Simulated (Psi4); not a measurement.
# Geometry relaxation, with input and output: C₂H (part 1 of 3)

System: C₂H, multiplicity 2.
Method: wB97X-D/def2-SVP, UKS (Psi4 1.11).

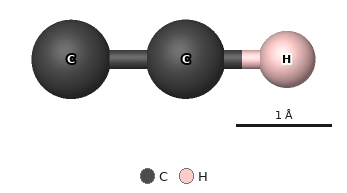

The starting structure (ball-and-stick view, seen on its broad side). Bond lengths as drawn: C–C 1.21 Å and C–H 1.07 Å.

Summary

- outcome: converged
- total energy: −76.515987 hartree
- dispersion energy: −0.000090 hartree
- basis functions: 33
- ⟨S²⟩: 0.787
- dipole moment: 0.77 D
- hardware: 1 thread of Intel Xeon (Granite Rapids), 64 GiB of memory available, shared host
- wall time: 6 s
- peak memory: 0.29 GiB

Input file (job.in)
```
memory 1600 mb

molecule {
  0 2
  C      0.41970817    -1.26479370     3.55570868
  C      0.24131803    -0.53894989     1.40444446
  H      0.57164215    -1.90522188     5.46036364
  units au
  symmetry c1
}

set globals {
  basis def2-SVP
  reference uks
  geom_maxiter 50
}

e_tot, wfn = optimize('wb97x-d', return_wfn=True)
```

Launch command:
```bash
psi4 -i job.in -o job.out -n 1
```

What the program printed
```
Psi4 1.11 release

gradient() will perform analytic gradient computation.

   => Loading Basis Set <=

    Name: DEF2-SVP
    Role: ORBITAL
    Keyword: BASIS

   => WB97X-D: Empirical Dispersion <=

    Chai and Head-Gordon Dispersion Correction

        s6 =       1.000000

         ---------------------------------------------------------
                                   SCF
                              UKS Reference
                        1 Threads,   1525 MiB Core
         ---------------------------------------------------------

  ==> Geometry <==

    Molecular point group: c1
    Full point group: Cs

    Geometry (in Bohr), charge = 0, multiplicity = 2:

       Center              X                  Y                   Z               Mass
    ------------   -----------------  -----------------  -----------------  -----------------
         C           -0.185897786008     0.994376686946     0.000000000000    12.000000000000
         C            0.232050730582    -1.244357120432    -0.000000000000    12.000000000000
         H           -0.549535204213     2.976474195332     0.000000000000     1.007825032230

  Running in c1 symmetry.

  Rotational constants: A = 2058815.77375  B =      1.47764  C =      1.47764 [cm^-1]
  Rotational constants: A = 61721744138.22235  B =  44298.53270  C =  44298.50091 [MHz]
  Nuclear repulsion =   20.182572697699314

  Charge       = 0
  Multiplicity = 2
  Electrons    = 13
  Nalpha       = 7
  Nbeta        = 6

  ==> Algorithm <==

  SCF Algorithm Type is DF.
  DIIS enabled.
  MOM disabled.
  Fractional occupation disabled.
  Guess Type is SAD.
  Energy threshold   = 1.00e-08
  Density threshold  = 1.00e-08
  Integral threshold = 1.00e-12

  ==> Primary Basis <==

  Basis Set: DEF2-SVP
    Blend: DEF2-SVP
    Number of shells: 15
    Number of basis functions: 33
    Number of Cartesian functions: 35
    Spherical Harmonics?: true
    Max angular momentum: 2

  ==> DFT Potential <==

   => LibXC <=

    Version 7.1.2

   => Composite Functional: WB97X-D <=

    wB97X-D Hyb-GGA Exchange-Correlation Functional

    Deriv               =              1
    GGA                 =           TRUE
    Meta                =          FALSE

    Exchange Hybrid     =           TRUE
    MP2 Hybrid          =          FALSE

   => Exchange-Correlation Functionals <=

    1.0000   wB97X-D range-separated functional

   => Exact (HF) Exchange <=

    0.7780            HF,LR [omega = 0.2000]
    0.2220               HF

   => LibXC Density Thresholds  <==

    XC_HYB_GGA_XC_WB97X_D:  1.00E-14

   => Molecular Quadrature <=

    Radial Scheme          =       TREUTLER
    Pruning Scheme         =           NONE
    Nuclear Scheme         =       TREUTLER

    Blocking Scheme        =         OCTREE
    BS radius alpha        =              1
    Pruning alpha          =              1
    Radial Points          =             75
    Spherical Points       =            302
    Total Points           =          64963
    Total Blocks           =            553
    Max Points             =            256
    Max Functions          =             33
    Weights Tolerance      =       1.00E-15

   => Loading Basis Set <=

    Name: (DEF2-SVP AUX)
    Role: JKFIT
    Keyword: DF_BASIS_SCF

  ==> Integral Setup <==

  DFHelper Memory: AOs need 0.005 GiB; user supplied 1.057 GiB.
  SCF_SUBTYPE=INCORE selected. In-core MEM_DF algorithm will be used.
  Using in-core AOs.

  ==> MemDFJK: Density-Fitted J/K Matrices <==

    J tasked:                   Yes
    K tasked:                   Yes
    wK tasked:                  Yes
    Omega:                2.000E-01
    Memory [MiB]:              1082
    Algorithm:                 Core
    Schwarz Cutoff:           1E-12
    Mask sparsity (%):       0.0000
    Fitting Condition:        1E-10

   => Auxiliary Basis Set <=

  Basis Set: (DEF2-SVP AUX)
    Blend: DEF2-UNIVERSAL-JKFIT
    Number of shells: 56
    Number of basis functions: 168
    Number of Cartesian functions: 198
    Spherical Harmonics?: true
    Max angular momentum: 4

  Cached 100.0% of DFT collocation blocks in 0.060 [GiB].

  Minimum eigenvalue in the overlap matrix is 2.1399734946E-03.
  Reciprocal condition number of the overlap matrix is 5.4688994905E-04.
    Using symmetric orthogonalization.

  ==> Pre-Iterations <==

  SCF Guess: Superposition of Atomic Densities via on-the-fly atomic UHF (no occupation information).

   -------------------------
    Irrep   Nso     Nmo
   -------------------------
     A         33      33
   -------------------------
    Total      33      33
   -------------------------

  ==> Iterations <==

                           Total Energy        Delta E     RMS |[F,P]|

   @DF-UKS iter SAD:   -75.81897462086216   -7.58190e+01   0.00000e+00
   @DF-UKS iter   1:   -76.43975534803670   -6.20781e-01   1.11654e-02 DIIS/ADIIS
   @DF-UKS iter   2:   -76.46124282935783   -2.14875e-02   9.80852e-03 DIIS/ADIIS
   @DF-UKS iter   3:   -76.50995695961160   -4.87141e-02   2.97350e-03 DIIS/ADIIS
   @DF-UKS iter   4:   -76.51516120613567   -5.20425e-03   3.91838e-04 DIIS/ADIIS
   @DF-UKS iter   5:   -76.51553600631331   -3.74800e-04   2.05796e-04 DIIS/ADIIS
   @DF-UKS iter   6:   -76.51580199121815   -2.65985e-04   8.18258e-05 DIIS
   @DF-UKS iter   7:   -76.51584552497545   -4.35338e-05   1.43952e-05 DIIS
   @DF-UKS iter   8:   -76.51584600197410   -4.76999e-07   2.47372e-06 DIIS
   @DF-UKS iter   9:   -76.51584601417090   -1.21968e-08   6.04995e-07 DIIS
   @DF-UKS iter  10:   -76.51584601516211   -9.91207e-10   2.50335e-07 DIIS
   @DF-UKS iter  11:   -76.51584601557960   -4.17486e-10   1.89561e-07 DIIS
   @DF-UKS iter  12:   -76.51584601611056   -5.30960e-10   1.37717e-07 DIIS
   @DF-UKS iter  13:   -76.51584601668146   -5.70907e-10   2.04651e-08 DIIS
   @DF-UKS iter  14:   -76.51584601668895   -7.48912e-12   2.43735e-09 DIIS
  Energy and wave function converged.

  ==> Post-Iterations <==

   Electrons on quadrature grid:
      Nalpha   =    7.0000002573 ; deviation = 2.573e-07
      Nbeta    =    6.0000002358 ; deviation = 2.358e-07
      Ntotal   =   13.0000004931 ; deviation = 4.931e-07

   @Spin Contamination Metric:   3.552554786E-02
   @S^2 Expected:                7.500000000E-01
   @S^2 Observed:                7.855255479E-01
   @S   Expected:                5.000000000E-01
   @S   Observed:                5.000000000E-01

    Orbital Energies [Eh]
    ---------------------

    Alpha Occupied:

       1A    -10.364255     2A    -10.325706     3A     -0.864169
       4A     -0.640031     5A     -0.487669     6A     -0.400212
       7A     -0.400212

    Alpha Virtual:

       8A      0.099161     9A      0.099163    10A      0.173431
      11A      0.350336    12A      0.451374    13A      0.483599
      14A      0.545300    15A      0.545300    16A      0.671811
      17A      0.671814    18A      0.715542    19A      1.020947
      20A      1.115277    21A      1.349310    22A      1.349341
      23A      1.592049    24A      1.592054    25A      1.869440
      26A      1.869444    27A      1.991188    28A      1.991191
      29A      2.079360    30A      2.633711    31A      2.753044
      32A      2.753058    33A      3.622494

    Beta Occupied:

       1A    -10.345499     2A    -10.325822     3A     -0.842983
       4A     -0.630573     5A     -0.382858     6A     -0.382858

    Beta Virtual:

       7A     -0.120271     8A      0.125406     9A      0.125409
      10A      0.173427    11A      0.353056    12A      0.468106
      13A      0.543443    14A      0.551912    15A      0.551912
      16A      0.684136    17A      0.684138    18A      0.713786
      19A      1.046225    20A      1.130758    21A      1.366294
      22A      1.366323    23A      1.612000    24A      1.612019
      25A      1.910732    26A      1.910737    27A      2.014770
      28A      2.014780    29A      2.104662    30A      2.665078
      31A      2.781158    32A      2.781170    33A      3.637432

    Final Occupation by Irrep:
              A
    DOCC [     6 ]
    SOCC [     1 ]
    NA   [     7 ]
    NB   [     6 ]

  @DF-UKS Final Energy:   -76.51584601668895

   => Energetics <=

    Nuclear Repulsion Energy =             20.1825726976993138
    One-Electron Energy =                -141.8403880503693131
    Two-Electron Energy =                  52.7312131923333141
    DFT Exchange-Correlation Energy =      -7.5891566458450352
    Empirical Dispersion Energy =          -0.0000872105072323
    VV10 Nonlocal Energy =                  0.0000000000000000
    Total Energy =                        -76.5158460166889540

  UHF NO Occupations:
  HONO-2 :    5  A 1.9912288
  HONO-1 :    6  A 1.9912288
  HONO-0 :    7  A 1.0000000
  LUNO+0 :    8  A 0.0087712
  LUNO+1 :    9  A 0.0087712
  LUNO+2 :   10  A 0.0001878
  LUNO+3 :   11  A 0.0001092

Computation Completed

Properties will be evaluated at   0.000000,   0.000000,   0.000000 [a0]

Properties computed using the SCF density matrix

 Multipole Moments:

 ------------------------------------------------------------------------------------
     Multipole            Electronic (a.u.)      Nuclear  (a.u.)        Total (a.u.)
 ------------------------------------------------------------------------------------

 L = 1.  Multiply by 2.5417464519 to convert [e a0] to [Debye]
 Dipole X            :          0.2187064           -0.2726175           -0.0539112
 Dipole Y            :         -1.1855836            1.4765916            0.2910080
 Dipole Z            :          0.0000000            0.0000000            0.0000000
 Magnitude           :                                                    0.2959596

 ------------------------------------------------------------------------------------

	total time  =          1 seconds =       0.02 minutes

         ------------------------------------------------------------
                                   SCF GRAD
         ------------------------------------------------------------

  ==> Geometry <==

    Molecular point group: c1
    Full point group: Cs

    Geometry (in Bohr), charge = 0, multiplicity = 2:

       Center              X                  Y                   Z               Mass
    ------------   -----------------  -----------------  -----------------  -----------------
         C           -0.185897786008     0.994376686946     0.000000000000    12.000000000000
         C            0.232050730582    -1.244357120432    -0.000000000000    12.000000000000
         H           -0.549535204213     2.976474195332     0.000000000000     1.007825032230

  Nuclear repulsion =   20.182572697699314

  ==> Basis Set <==

  Basis Set: DEF2-SVP
    Blend: DEF2-SVP
    Number of shells: 15
    Number of basis functions: 33
    Number of Cartesian functions: 35
    Spherical Harmonics?: true
    Max angular momentum: 2

  ==> DFJKGrad: Density-Fitted SCF Gradients <==

    Gradient:                    1
    J tasked:                  Yes
    K tasked:                  Yes
    wK tasked:                 Yes
    Omega:               2.000E-01
    Integrals threads:           1
    Memory [MiB]:             1144
    Schwarz Cutoff:          1E-12
    Fitting Condition:       1E-10

   => Auxiliary Basis Set <=

  Basis Set: (DEF2-SVP AUX)
    Blend: DEF2-UNIVERSAL-JKFIT
    Number of shells: 56
    Number of basis functions: 168
    Number of Cartesian functions: 198
    Spherical Harmonics?: true
    Max angular momentum: 4

   => Molecular Quadrature <=

    Radial Scheme          =       TREUTLER
    Pruning Scheme         =           NONE
    Nuclear Scheme         =       TREUTLER

    Blocking Scheme        =         OCTREE
    BS radius alpha        =              1
    Pruning alpha          =              1
    Radial Points          =             75
    Spherical Points       =            302
    Total Points           =          64963
    Total Blocks           =            553
    Max Points             =            256
    Max Functions          =             33
    Weights Tolerance      =       1.00E-15

  -Total Gradient:
     Atom            X                  Y                   Z
    ------   -----------------  -----------------  -----------------
       1        0.000850981709    -0.005057030527    -0.000000000000
       2       -0.002202456838     0.012100312299     0.000000000000
       3        0.001405867877    -0.007332495262     0.000000000000

	total time  =          1 seconds =       0.02 minutes

    			-----------------------------------------

    			 OPTKING 3.0: for geometry optimizations

    			        with contributions from

    			-----------------------------------------

	                            ===> Fragment 1 <==

	 Z (Atomic Numbers)          Masses                          Geom
	       6.000000            12.000000         -0.18589779  0.99437669  0.00000000
	       6.000000            12.000000          0.23205073 -1.24435712 -0.00000000
	       1.000000             1.007825         -0.54953520  2.97647420  0.00000000

	 - Coordinate -           - BOHR/RAD -       - ANG/DEG -
	 R(1,2)           =         2.277413           1.205155
	 R(1,3)           =         2.015178           1.066386
	 L(2,1,3)         =         3.138471         179.821132
	 l(2,1,3)         =         3.141593         180.000000

	        --- Internal Coordinate Step in ANG or DEG, aJ/ANG or AJ/DEG ---
	-------------------------------------------------------------------------------
	           Coordinate      Previous         Force          Change          New
	           ----------      --------        ------          ------        ------
	               R(1,2)       1.20516        0.10214        0.00641       1.21157
	               R(1,3)       1.06639        0.06070        0.01034       1.07672
	             L(2,1,3)     179.82113        0.00001        0.04379     179.86493
	             l(2,1,3)     180.00000        0.00000        0.00000     180.00000
	-------------------------------------------------------------------------------

	                                 ==> Convergence Check <==

	Measures of convergence in internal coordinates in au.

	Criteria marked as inactive (o), active & met (*), and active & unmet ( ).

	----------------------------------------------------------------------------------------------~
	   Step    Total Energy     Delta E     Max Force     RMS Force      Max Disp      RMS Disp   ~
	----------------------------------------------------------------------------------------------~
	  Convergence Criteria     1.00e-06 *    3.00e-04 *             o    1.20e-03 *             o~
	----------------------------------------------------------------------------------------------~
	     1     -76.51584602   -7.65e+01      1.24e-02      7.21e-03 o    1.95e-02      1.15e-02 o  ~
	----------------------------------------------------------------------------------------------

Next Geometry in Ang
	Fragment 1 (Ang)

	    C  -0.0978582138   0.5249666022   0.0000000000
	    C   0.1240709686  -0.6661015695  -0.0000000000
	    H  -0.2925911748   1.5839333312  -0.0000000000

    Structure for next step:
    Molecular point group: c1
    Full point group: Cs

    Geometry (in Bohr), charge = 0, multiplicity = 2:

    C           -0.186411771862     0.999395007410     0.000000000000
    C            0.232973602099    -1.251397633915    -0.000000000000
    H           -0.554403735752     3.000552101157    -0.000000000000

gradient() will perform analytic gradient computation.

  ==> Geometry <==

    Molecular point group: c1
    Full point group: Cs

    Geometry (in Bohr), charge = 0, multiplicity = 2:

       Center              X                  Y                   Z               Mass
    ------------   -----------------  -----------------  -----------------  -----------------
         C           -0.186411771862     0.999395007410     0.000000000000    12.000000000000
         C            0.232973602099    -1.251397633915    -0.000000000000    12.000000000000
         H           -0.554403735752     3.000552101157    -0.000000000000     1.007825032230

  Running in c1 symmetry.

  Rotational constants: A = 3545950.54372  B =      1.46012  C =      1.46012 [cm^-1]
  Rotational constants: A = 106304922944.89482  B =  43773.30489  C =  43773.28686 [MHz]
  Nuclear repulsion =   20.060094786197798

  Charge       = 0
  Multiplicity = 2
  Electrons    = 13
  Nalpha       = 7
  Nbeta        = 6

  ==> Algorithm <==

  SCF Algorithm Type is DF.
  DIIS enabled.
  MOM disabled.
  Fractional occupation disabled.
  Guess Type is READ.
  Energy threshold   = 1.00e-08
  Density threshold  = 1.00e-08
  Integral threshold = 1.00e-12

   => Molecular Quadrature <=

    Radial Scheme          =       TREUTLER
    Pruning Scheme         =           NONE
    Nuclear Scheme         =       TREUTLER

    Blocking Scheme        =         OCTREE
    BS radius alpha        =              1
    Pruning alpha          =              1
    Radial Points          =             75
    Spherical Points       =            302
    Total Points           =          64975
    Total Blocks           =            555
    Max Points             =            256
    Max Functions          =             33
    Weights Tolerance      =       1.00E-15

   => Loading Basis Set <=

    Name: DEF2-SVP
    Role: ORBITAL
    Keyword: BASIS

  Reading orbitals from file scr/job.default.181208.180.npy, no projection.

   => Auxiliary Basis Set <=

  Basis Set: (DEF2-SVP AUX)
    Blend: DEF2-UNIVERSAL-JKFIT
    Number of shells: 56
    Number of basis functions: 168
    Number of Cartesian functions: 198
    Spherical Harmonics?: true
    Max angular momentum: 4

  Cached 100.0% of DFT collocation blocks in 0.060 [GiB].

  Minimum eigenvalue in the overlap matrix is 2.2011976400E-03.
  Reciprocal condition number of the overlap matrix is 5.6479086880E-04.
    Using symmetric orthogonalization.

  ==> Pre-Iterations <==

  SCF Guess: Orbitals guess was supplied from a previous computation.
```
